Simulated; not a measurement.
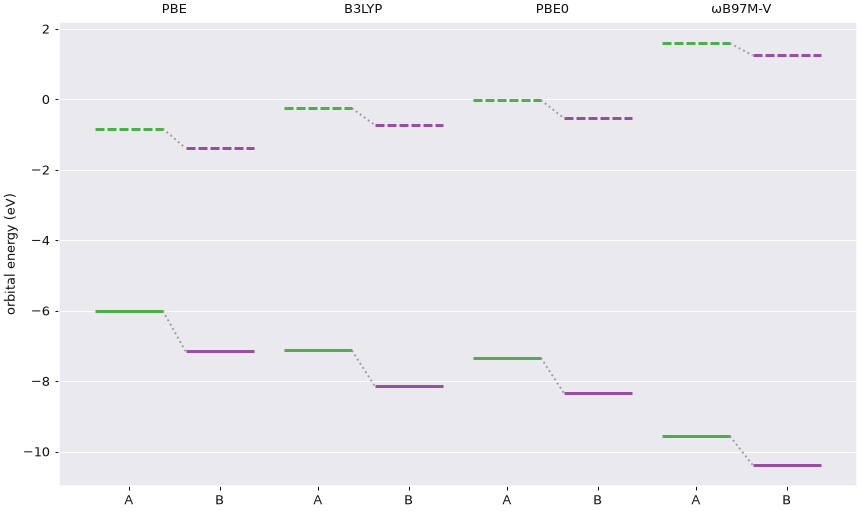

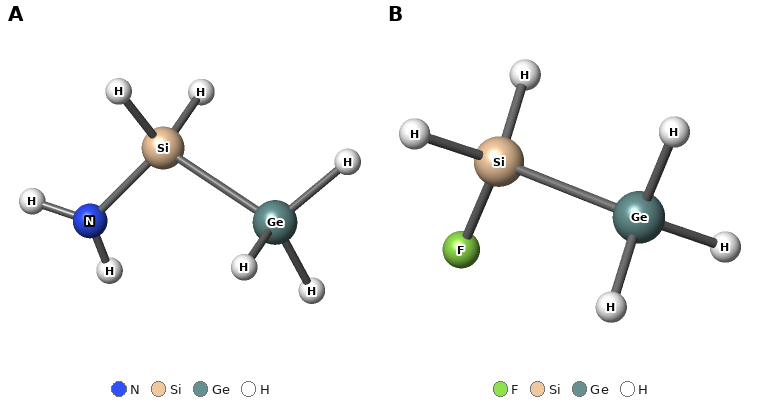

One change: A, GeSiNH₇ (SMILES N[SiH2][GeH3]), becomes B, GeSiH₅F (SMILES F[SiH2][GeH3]). NH₂ on Si is replaced by F. HOMO (solid) and LUMO (dashed) computed in def2-TZVPP at PBE0-D4/def2-TZVP geometries, both minima by their frequencies, gas phase. Empty levels above zero depend strongly on the basis.

> What does the change do to HOMO and LUMO?

PBE: the HOMO falls by 1.15 eV, the LUMO falls by 0.55 eV, and the separation goes from 5.17 to 5.77 eV. B3LYP: the HOMO falls by 1.00 eV, the LUMO falls by 0.47 eV, and the separation goes from 6.88 to 7.41 eV. PBE0: the HOMO falls by 0.99 eV, the LUMO falls by 0.51 eV, and the separation goes from 7.32 to 7.80 eV. ωB97M-V: the HOMO falls by 0.82 eV, the LUMO falls by 0.34 eV, and the separation goes from 11.15 to 11.63 eV.

> Do the functionals agree on the effect?

They agree on the direction for both levels; the HOMO shift lies between −1.15 and −0.82 eV and the LUMO shift between −0.55 and −0.34 eV, while the separations themselves differ by up to 6.0 eV between functionals.
